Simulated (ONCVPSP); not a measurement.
Run report: Ra, pseudopotential generation

Radium (Ra, Z = 88), core [Xe] 4f14 5d10 6s2, reference valence 6p6 7s2, valence charge 8. Level asked for: ONCV potential, LDA (Perdew-Wang 92), fully relativistic, made with ONCVPSP 4.0.1.

Input:
```
# ATOM AND REFERENCE CONFIGURATION
# atsym  z   nc   nv     iexc    psfile
  Ra 88.00   14    2  -001012      upf
#
#   n    l    f
    1    0    2.00
    2    0    2.00
    2    1    6.00
    3    0    2.00
    3    1    6.00
    3    2   10.00
    4    0    2.00
    4    1    6.00
    4    2   10.00
    4    3   14.00
    5    0    2.00
    5    1    6.00
    5    2   10.00
    6    0    2.00
    6    1    6.00
    7    0    2.00
#
# PSEUDOPOTENTIAL AND OPTIMIZATION
# lmax
    2
#
#   l,   rc,      ep,       ncon, nbas, qcut
    0    3.65    0.00    4    7    1.80
    1    3.10    0.00    4    7    3.50
    2    2.75    0.03    5    8    3.00
#
# LOCAL POTENTIAL
# lloc, lpopt,  rc(5),   dvloc0
    4    5    2.05    6.00
#
# VANDERBILT-KLEINMAN-BYLANDER PROJECTORs
# l, nproj, debl
    0    2    3.70
    1    2    1.50
    2    2    3.20
#
# MODEL CORE CHARGE
# icmod, fcfact, rcfact
    3    1.75    1.05
#
# LOG DERIVATIVE ANALYSIS
# epsh1, epsh2, depsh
   -2.00    5.00    0.02
#
# OUTPUT GRID
# rlmax, drl
    6.00    0.01
#
# TEST CONFIGURATIONS
# ncnf
    4
# nvcnf
#   n    l    f
    2
    6    1    6.00
    7    0    1.00
#
    2
    6    1    6.00
    7    0    0.00
#
    2
    6    1    6.00
    7    0    1.50
#
    2
    6    1    5.00
    7    0    2.00
#
```

Hardware: 1 CPU thread, shared host.

Command:
```bash
oncvpspr.x < Ra.dat > Ra.out
```

The program's output (extracts):
```
ONCVPSP  (Optimized Norm-Conservinng Vanderbilt PSeudopotential)
relativistic version 4.0.1

#   n    l    f        energy (Ha)
    1    0    2.00    -3.8198992D+03
    2    0    2.00    -7.0131626D+02
    2    1    6.00    -5.6237086D+02    -6.7531912D+02
    3    0    2.00    -1.7390698D+02
    3    1    6.00    -1.3640250D+02    -1.6210956D+02
    3    2   10.00    -1.1206572D+02    -1.1739795D+02
    4    0    2.00    -4.2620611D+01
    4    1    6.00    -3.0833626D+01    -3.7387801D+01
    4    2   10.00    -2.1188913D+01    -2.2405954D+01
    4    3   14.00    -9.8422565D+00    -1.0144880D+01
    5    0    2.00    -8.8717934D+00
    5    1    6.00    -5.4741407D+00    -6.9221272D+00
    5    2   10.00    -2.4469188D+00    -2.6519087D+00
    6    0    2.00    -1.2846352D+00
    6    1    6.00    -5.5880244D-01    -7.6824337D-01
    7    0    2.00    -1.2561115D-01

Reference configufation results
  iterations    22
  all-electron total energy (Ha)   -2.50373861D+04

Begin loop to  construct optimized pseudo wave functions
and semi-local pseudopoentials for all angular momenta

   Wellstate for l =  0  n = 11 kap= -1
     eigenvalue =   3.5744
     asymptotic potential =   4.0744
     half-point radius =  5.9922

Calculating optimized projector #   1

 for l=   0

    Fraction of norm inside rc  0.268003
    Optimizing pswf for qcut=   1.80 a_B^-1,  ecut=   1.61 Ha
    Residual kinetic energy error=  1.58D-04 Ha
 ERROR pspot:  first pseudo wave function has node,          program will stop
 ERROR pspot: try changing psp parameters for this l
```

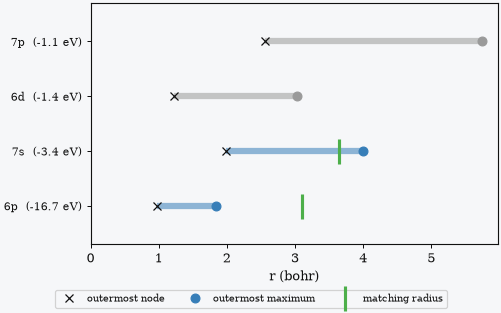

Figure 1. Outer shells of the all-electron reference atom: each bar runs from the outermost node (or the nucleus) to the outermost maximum of u(r); the tick is the radius chosen for the pseudo-wave. Shells without a tick have no pseudo-wave of their own. Levels, nodes and maxima are from ld1.x, scalar-relativistic.

- Radii against the shells: 6p: 3.10 bohr, outside the maximum; 7s: 3.65 bohr, between node and maximum.

Outcome:

- outcome: ended with an error
- wall time: 0.55 s

What went wrong:

The generator stopped with the message “ERROR pspot: first pseudo wave function has node, program will stop”. In words: the optimised pseudo-wave of the first projector has a node, so the radial equation cannot be inverted for a potential. It was at work on the s channel when it stopped.
